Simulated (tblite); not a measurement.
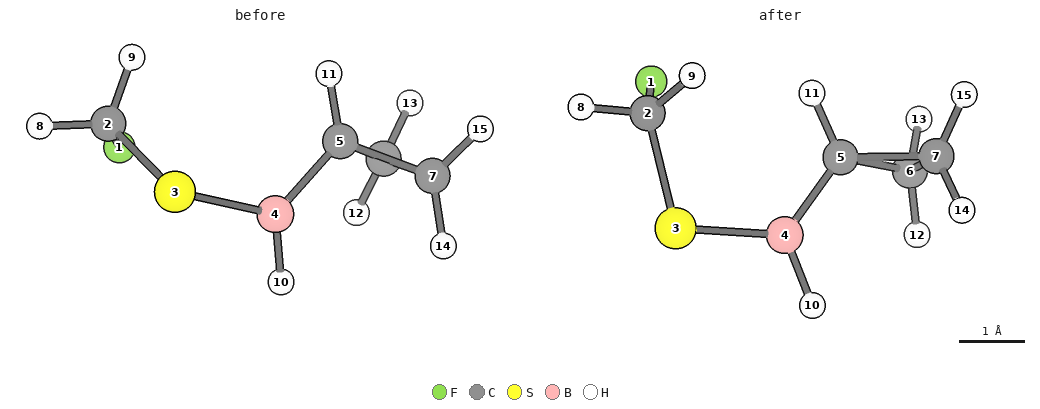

The structure of C4H8BFS before (left) and after (right) a relaxation, at one scale.

The picture is a ball-and-stick view, seen at a tilt.

The calculation used GFN2-xTB geometry optimisation, gas phase (tblite 0.8.0). 

> Summarise the run.

F1 moves most after the best rigid fit: 1.06 Å. Largest moves by element: F 1.06 Å, S 1.03 Å, H 0.96 Å, B 0.51 Å, C 0.48 Å. Some distances before and after: S3–B4 1.872 → 1.773 Å, B4–C5 1.595 → 1.543 Å, C6–H13 1.131 → 1.079 Å, C7–H14 1.116 → 1.079 Å. Bond angles that change, for instance: B4–C5–C7 110.5° → 119.2°, C5–B4–H10 114.4° → 121.5°, C7–C5–H11 119.4° → 113.2°. Groups turn about S3–B4 by about 70°, C2–S3 by about 25°. Over 120 geometry steps the energy falls by 1.003 eV.

The GFN2-xTB geometry optimisation behind this (15 atoms in its input) took 0.7 s of wall time on one thread of Arm Neoverse V1, with a peak memory of 0.18 GiB. The host was shared with other jobs.
